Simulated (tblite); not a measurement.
# C3H12FPSi3: the cost of one run

Programs: tblite 0.8.0 and PySCF 2.14.0, with density-fitted response routines of our own. Each step states its level of theory. These are calculated values for one molecule in the gas phase, unless marked as measured. Atoms are numbered from 0 throughout.

### Step 1. Starting geometry

20 atoms, charge 0, multiplicity 1; geometry from: force field or distance geometry start.

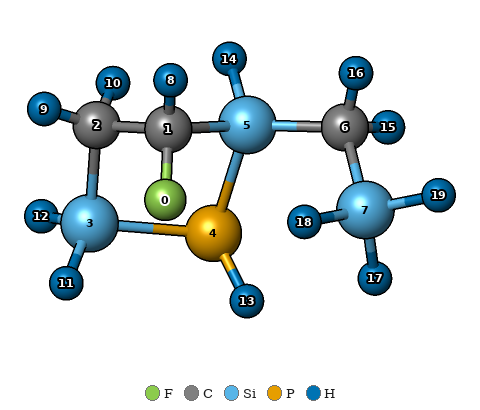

As it starts; fluorine green, carbon grey, silicon blue, phosphorus amber, hydrogen blue, atoms numbered; sticks join atoms by distance.

### Step 2. Geometry optimisation with GFN2-xTB

What the job is given:

```
{"job": {"kind": "relax", "xc": "GFN2-xTB", "basis": "xTB"}, "charge": 0, "multiplicity": 1}
F      0.704200     1.266100     0.956500
C      0.811300    -0.098300     1.101700
C      2.207900    -0.477800     0.590900
Si     2.447900     0.506000    -1.009000
P      0.465900     0.053500    -1.917200
Si    -0.268200    -1.028900    -0.121500
C     -2.057500    -0.845300     0.160600
Si    -2.663300     0.897900     0.238500
H      0.653300    -0.426000     2.147100
H      2.991600    -0.303400     1.325300
H      2.108000    -1.551600     0.288200
H      2.630900     1.918800    -0.758400
H      3.500900    -0.117400    -1.780400
H     -0.256200     1.290400    -2.135600
H      0.228900    -2.386500    -0.128500
H     -2.621200    -1.385700    -0.628600
H     -2.334600    -1.345700     1.116000
H     -2.685000     1.407000    -1.137200
H     -1.834700     1.740400     1.101600
H     -4.035300     0.897000     0.760800
```

On the command line:

```bash
OMP_NUM_THREADS=1 python probes_run.py task.json out
```

This one command runs all jobs of the session in turn.

**Question.** How long does this first job take on 1 thread of Arm Neoverse N1, shared host?

About 3 s.
